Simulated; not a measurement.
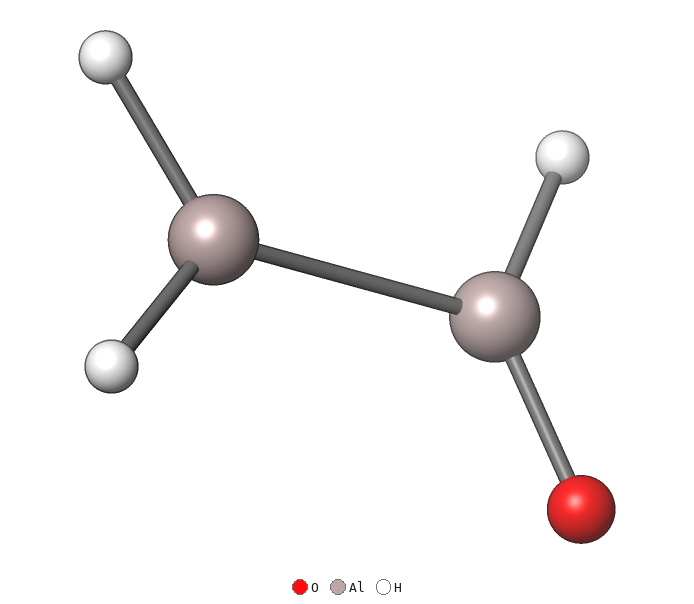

Source: calculation with the program.

The picture shows a molecular structure as a ball-and-stick model. Every bond is drawn as one stick, whatever its order.

State: charge −1, singlet.

Question: What is the molecular formula?

Answer: Al₂H₃O⁻, 6 atoms: 2 aluminium, 3 hydrogen and 1 oxygen.

Question: What is the point group of this geometry?

Answer: Cs.

Question: How many sets of symmetry-equivalent atoms are there?

Answer: 6: 1 O, 1 Al, 1 Al, 1 H, 1 H, 1 H.

Question: Count the bonded pairs by element.

Answer: 3 Al–H, 1 Al–O, 1 Al–Al.

Time and hardware: the PBE0-D4/def2-TZVPD relaxation behind this (6 atoms in its input) needed 22 s of wall time on 2 threads of Arm Neoverse V2. The host was shared with other jobs. The program was a development build.
